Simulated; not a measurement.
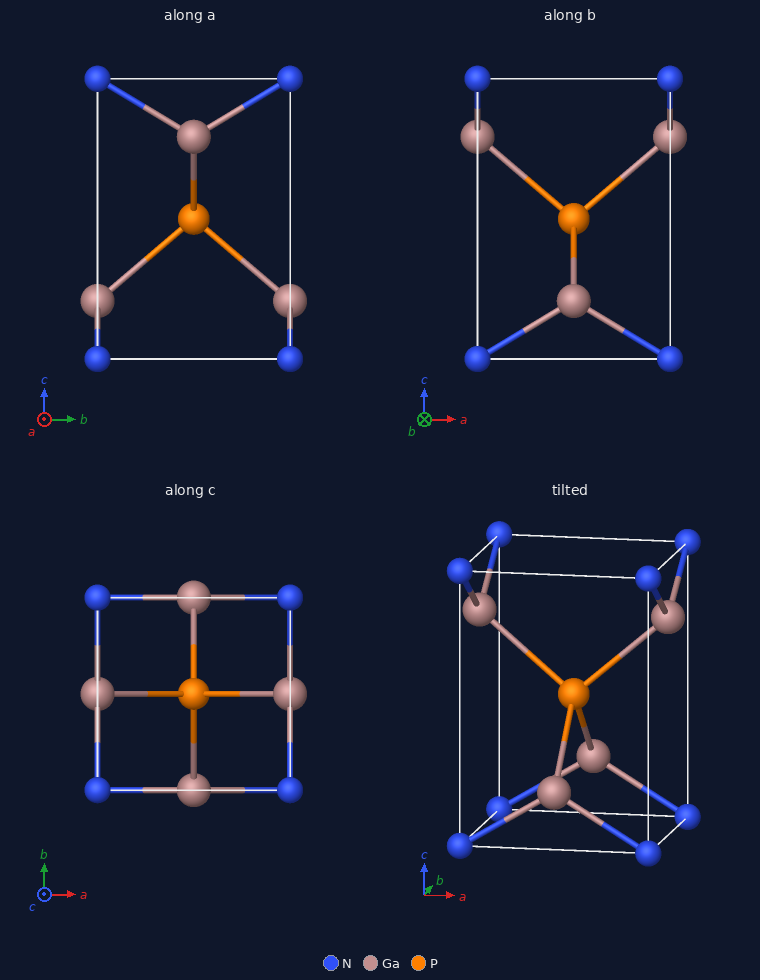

The image is a ball-and-stick drawing of a crystal, viewed along the a axis, along the b axis, along the c axis and slightly off an axis. The wireframe shows the conventional unit cell.

Lattice parameters: a = 3.4049 Å, b = 3.4049 Å, c = 4.9571 Å, α = 90.000°, β = 90.000°, γ = 90.000°.

> Give the structure in the form of a CIF with its space group and independent sites, with free fractional coordinates to two decimals.

```cif
data_structure
_symmetry_space_group_name_H-M 'P -4 m 2'
_symmetry_Int_Tables_number 115
_cell_length_a 3.4049
_cell_length_b 3.4049
_cell_length_c 4.9571
_cell_angle_alpha 90.000
_cell_angle_beta 90.000
_cell_angle_gamma 90.000
_cell_volume 57.47
loop_
_atom_site_label
_atom_site_type_symbol
_atom_site_symmetry_multiplicity
_atom_site_Wyckoff_symbol
_atom_site_fract_x
_atom_site_fract_y
_atom_site_fract_z
_atom_site_occupancy
N1 N 1 a 0.00 0.00 0.00 1
Ga1 Ga 2 g 0.00 0.50 0.79 1
P1 P 1 c 0.50 0.50 0.50 1
```

Starting structure: a structure type filled with these elements by a generator (whether the compound takes this form wasn't checked). The cell was then strained or its atoms displaced on purpose. It went into a calculation with the program.

At this level of theory the cell isn't at rest (compressed, at 14 GPa), so its distances can differ from those at equilibrium, the more so the softer the solid.

Run time: the PBE single point behind this (4 atoms in its input) took 2.3 s of wall time on 4 threads (processor not recorded). The program was a development build.
